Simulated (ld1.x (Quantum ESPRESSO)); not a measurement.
**Nickel: generating and testing a PAW potential**

Task: generate the file, and judge it by its errors in other configurations, its logarithmic derivatives, its ghosts and its cutoff.

Method: ld1.x (Quantum ESPRESSO) 7.5, LDA (PZ), scalar-relativistic.

1 further run of the same task is left out (set aside as unsound or not needed).

### Step 1. The design

The settings as typed:

```json
{
  "element": "nickel (Ni, Z = 28)",
  "type": "PAW",
  "frozen core": "[Ne]",
  "valence charge": "18",
  "reference configuration": "3s2 3p6 3d8 4s1.75 4p0.25",
  "partial waves": "3s (bound): rcut 1.10, rcutus 1.20 bohr; 4s (bound): rcut 1.10, rcutus 1.20 bohr; 3p (bound): rcut 1.35, rcutus 1.70 bohr; 4p (bound): rcut 1.35, rcutus 1.70 bohr; 3d (bound): rcut 1.40, rcutus 1.50 bohr; 3d channel at 2.15 Ry: rcut 1.40, rcutus 1.50 bohr",
  "local potential": "all-electron potential smoothed inside 1.10 bohr (lloc = -1)",
  "core correction": "Bessel-smoothed model core inside 0.75 bohr",
  "augmentation charge": "BESSEL, radius 0.90 bohr"
}
```

### Step 2. Generating the potential

Ni.in

```
 &input
   title='Ni', zed=28., rel=1, dft='PZ', iswitch=3,
   config='[Ar] 3d8 4s1.75 4p0.25',
   nld=3, rlderiv=1.85, eminld=-10.0, emaxld=5.0, deld=0.04
 /
 &inputp
   pseudotype=3, lpaw=.true., tm=.true., lloc=-1, rcloc=1.10,
   nlcc=.true., new_core_ps=.true., rcore=0.75,
   which_augfun='BESSEL', rmatch_augfun=0.90,
   file_pseudopw='Ni.UPF', file_wfcaegen='ae.wfc', file_wfcncgen='nc.wfc', file_beta='beta', file_chi='chi', file_wfcusgen='us.wfc'
 /
6
3S  1  0   2.00   0.00  1.10  1.20  0.0
4S  2  0   1.75   0.00  1.10  1.20  0.0
3P  2  1   6.00   0.00  1.35  1.70  0.0
4P  3  1   0.25   0.00  1.35  1.70  0.0
3D  3  2   8.00   0.00  1.40  1.50  0.0
3D  3  2   0.00   2.15  1.40  1.50  0.0
 &test
   configts(1)='3s2 3p6 3d8 4s1.75 4p0.25'
 /
```

Launch:

```console
$ ld1.x < Ni.in > Ni.out
```

What the program wrote to Ni.out (without the banner and most projector matrices):

```text
     Program LD1 v.7.5
     --------------------------- All-electron run ----------------------------

     Ni
     scalar relativistic calculation

     atomic number is 28.00
     dft =PZ   lsd =0 sic =0 latt =0  beta=0.20 tr2=1.0E-14
     Exchange-correlation= PZ
                           (   1   1   0   0   0   0   0)
     mesh =1195 r(mesh) =  98.77016 a.u. xmin = -7.00 dx = 0.01250
     1 Ry =  13.60569312 eV, c = 137.03599908

     n l     nl                  e(Ry)          e(Ha)          e(eV)
     1 0     1S 1( 2.00)      -602.3703      -301.1851     -8195.6654
     2 0     2S 1( 2.00)       -72.0538       -36.0269      -980.3425
     2 1     2P 1( 6.00)       -62.0821       -31.0411      -844.6705
     3 0     3S 1( 2.00)        -8.1602        -4.0801      -111.0245
     3 1     3P 1( 6.00)        -5.2760        -2.6380       -71.7842
     3 2     3D 1( 8.00)        -0.7095        -0.3547        -9.6527
     4 0     4S 1( 1.75)        -0.4564        -0.2282        -6.2101
     4 1     4P 1( 0.25)        -0.1187        -0.0593        -1.6149

     final scf error:  3.6E-15 reached in  29 iterations

     Etot =   -3036.028219 Ry,   -1518.014109 Ha,  -41307.268254 eV

     Ekin =    3076.880105 Ry,    1538.440052 Ha,   41863.086484 eV
     Encl =   -7291.077653 Ry,   -3645.538826 Ha,  -99200.165076 eV
     Eh   =    1299.535638 Ry,     649.767819 Ha,   17681.083093 eV
     Exc  =    -121.366309 Ry,     -60.683154 Ha,   -1651.272755 eV

     normalization and overlap integrals

     s(1S/1S) =  1.000000  <r> =   0.0542  <r2> =    0.0039  r(max) =   0.0353
     s(2S/2S) =  1.000000  <r> =   0.2454  <r2> =    0.0711  r(max) =   0.2055
     s(2P/2P) =  1.000000  <r> =   0.2155  <r2> =    0.0570  r(max) =   0.1641
     s(3S/3S) =  1.000000  <r> =   0.7415  <r2> =    0.6358  r(max) =   0.6410
     s(3P/3P) =  1.000000  <r> =   0.7794  <r2> =    0.7184  r(max) =   0.6491
     s(3D/3D) =  1.000000  <r> =   1.0084  <r2> =    1.3779  r(max) =   0.6252
     s(4S/4S) =  1.000000  <r> =   2.7616  <r2> =    8.9138  r(max) =   2.2096
     s(4P/4P) =  1.000000  <r> =   4.1779  <r2> =   21.1884  r(max) =   3.0966

     ------------------------ End of All-electron run ------------------------

     --------------------- Generating PAW atomic setup --------------------

      Generating local potential from pseudized AE potential:
      Matching radius rcloc =   1.1000

      Local pseudo, rcloc= 1.097 Estimated cut-off energy=    20.60 Ry

      Computing core charge for nlcc:

       r > 0.75 : true rho core
      Core charge pseudized with two Bessel functions
      Integrated core pseudo-charge :   0.36
      Wfc-us  3S rcutus= 1.213  Estimated cut-off energy=    36.66 Ry
      Wfc-us  4S rcutus= 1.213  Estimated cut-off energy=    74.59 Ry
      Wfc-us  3P rcutus= 1.721  Estimated cut-off energy=    29.72 Ry
      Wfc-us  4P rcutus= 1.721  Estimated cut-off energy=    22.89 Ry
      Wfc-us  3D rcutus= 1.519  Estimated cut-off energy=    50.60 Ry
      Wfc-us  3D rcutus= 1.519  Estimated cut-off energy=    92.94 Ry

     Required augmentation: BESSEL   radius:    0.900000
     Suggested rho cutoff for augmentation: 119.99 Ry

     Estimated PAW energy = -423.537246 Ryd

     The PAW screened D coefficients
     7.09942     3.60544     0.00000     0.00000     0.00000     0.00000
     3.60544     1.28987     0.00000     0.00000     0.00000     0.00000
     0.00000     0.00000    -4.25288    -0.37910     0.00000     0.00000
     0.00000     0.00000    -0.37910     0.05904     0.00000     0.00000
     0.00000     0.00000     0.00000     0.00000    -1.40633    -0.85336
     0.00000     0.00000     0.00000     0.00000    -0.85336    -5.55352

     The PAW descreened D coefficients (US)
     4.18793     0.32316     0.00000     0.00000     0.00000     0.00000
     0.32316    -0.39983     0.00000     0.00000     0.00000     0.00000
     0.00000     0.00000    16.34663     2.79988     0.00000     0.00000
     0.00000     0.00000     2.79988     0.29707     0.00000     0.00000
     0.00000     0.00000     0.00000     0.00000    12.43067    -0.06602
     0.00000     0.00000     0.00000     0.00000    -0.06602   -15.71649

     ------------------- End of pseudopotential generation -------------------

     [... the all-electron block is printed once more ...]


     Computing logarithmic derivative in   1.84331
     Computing logarithmic derivative in   1.84331
     Computing the partial wave expansion
     R is outside the sphere for l=    0 j= 0.00
     R is outside the sphere for l=    0 j= 0.00
     R is outside the sphere for l=    1 j= 0.00
     R is outside the sphere for l=    1 j= 0.00
     R is outside the sphere for l=    2 j= 0.00
     R is outside the sphere for l=    2 j= 0.00

     ---------------------- Testing the pseudopotential ----------------------

     Ni
     scalar relativistic calculation

     atomic number is 28.00   valence charge is 18.00
     dft = SLA  PZ   NOGX NOGC   lsd =0 sic =0 latt =0  beta=0.20 tr2=1.0E-14
     mesh =1195 r(mesh) =  98.77016 xmin = -7.00 dx = 0.01250

     n l     nl             e AE (Ry)        e PS (Ry)    De AE-PS (Ry)
     1 0     3S   1( 2.00)       -8.16015       -8.16010       -0.00005
     2 1     3P   1( 6.00)       -5.27604       -5.27600       -0.00004
     3 2     3D   1( 8.00)       -0.70946       -0.70943       -0.00003
     2 0     4S   1( 1.75)       -0.45643       -0.45642       -0.00001
     3 1     4P   1( 0.25)       -0.11869       -0.11869       -0.00000

     eps = 4.9E-15  iter =  6

     Etot =   -3036.028219 Ry,   -1518.014109 Ha,  -41307.268254 eV
     Etotps =  -423.537228 Ry,    -211.768614 Ha,   -5762.517548 eV

     Ekin =     381.373320 Ry,     190.686660 Ha,    5188.848355 eV
     Encl =    -979.273773 Ry,    -489.636886 Ha,  -13323.698433 eV
     Ehrt =     295.729685 Ry,     147.864842 Ha,    4023.607341 eV
     Ecxc =    -121.366460 Ry,     -60.683230 Ha,   -1651.274811 eV
     (Ecc =      -0.462128 Ry,      -0.231064 Ha,      -6.287572 eV)

     ---------------------- End of pseudopotential test ----------------------
```

Run time: 3 s. Hardware: 1 thread, shared host. (Generation and the later configuration tests together.)

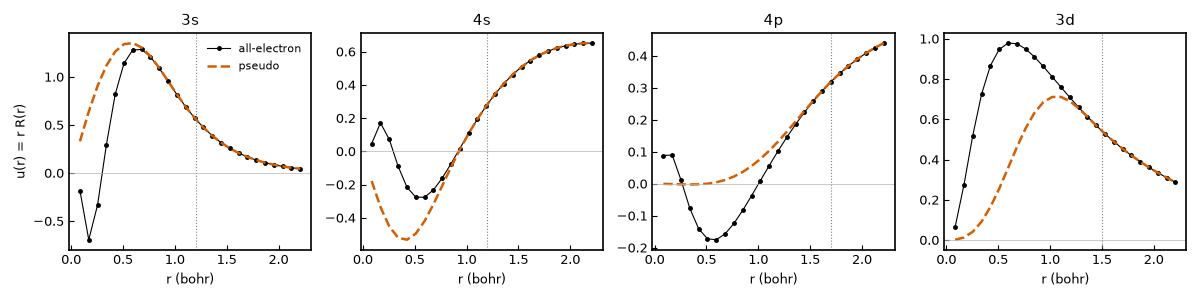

All-electron and pseudo partial waves (3s, 4s, 4p, 3d), with the matching radii dotted. The curves join 26 sampled radii, too few to resolve the innermost nodes.

[end of part 1 of 2]
